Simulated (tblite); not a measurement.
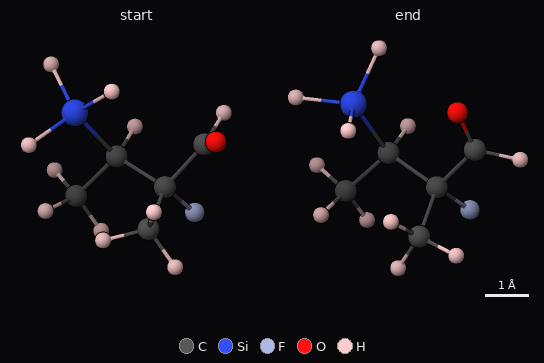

The structure of C5H11FOSi before (left) and after (right) a relaxation, at one scale.

The picture is a ball-and-stick view, seen at a tilt.

All numbers below come from tblite, GFN2-xTB geometry optimisation, gas phase. 

Summarise the run.

Answer. Over 181 geometry steps the energy falls by 13.4 kcal/mol. An H atom moves most after the best rigid fit: 1.47 Å. Largest moves by element: H 1.47 Å, O 1.04 Å, Si 0.28 Å, C 0.24 Å, F 0.11 Å. Some distances before and after: O–Si 3.626 → 2.609 Å, C–Si 1.862 → 1.923 Å, C–C 1.472 → 1.530 Å, C–H 1.119 → 1.087 Å. Among the angles between lasting bonds that change: H–Si–H 108.8° → 115.1°, C–Si–H 109.3° → 103.1°, O–C–H 116.8° → 122.0°. Among other motions, groups turn about C–C by about 80°, C–Si by about 55°, C–C by about 45°. The run took 2.2 s on 1 thread of Arm Neoverse N1, on a shared host.
